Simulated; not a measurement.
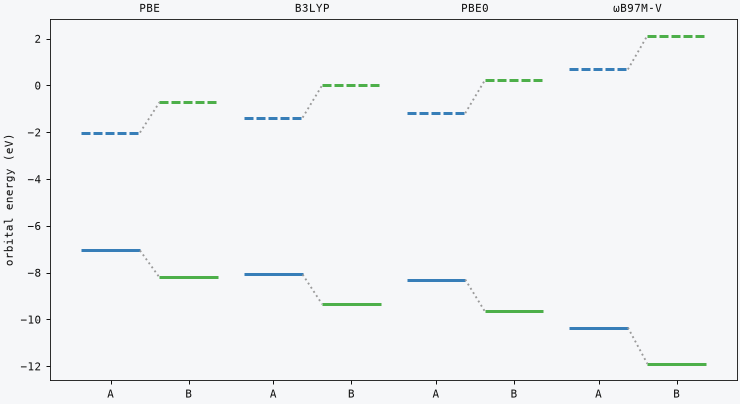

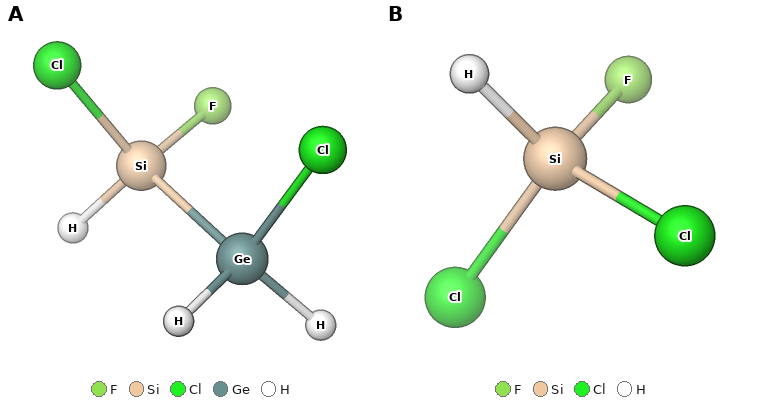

One change: A, GeSiH₃Cl₂F (SMILES F[Si@H](Cl)[GeH2][Cl]), becomes B, SiHCl₂F (SMILES F[SiH](Cl)Cl). GeH₂Cl (bound through Ge) on Si is replaced by Cl. HOMO (solid) and LUMO (dashed) computed in def2-TZVPP at PBE0-D4/def2-TZVP geometries, both minima by their frequencies, gas phase. Empty levels above zero depend strongly on the basis.

Question: What does the change do to HOMO and LUMO?

Answer: PBE: the HOMO falls by 1.15 eV, the LUMO rises by 1.30 eV, and the separation goes from 5.04 to 7.49 eV. B3LYP: the HOMO falls by 1.27 eV, the LUMO rises by 1.38 eV, and the separation goes from 6.71 to 9.36 eV. PBE0: the HOMO falls by 1.36 eV, the LUMO rises by 1.40 eV, and the separation goes from 7.11 to 9.87 eV. ωB97M-V: the HOMO falls by 1.55 eV, the LUMO rises by 1.45 eV, and the separation goes from 11.03 to 14.03 eV.

Question: Do the functionals agree on the effect?

Answer: They agree on the direction for both levels; the HOMO shift lies between −1.55 and −1.15 eV and the LUMO shift between 1.30 and 1.45 eV, while the separations themselves differ by up to 6.5 eV between functionals.

Known limits of this run: one conformer of each flexible molecule.
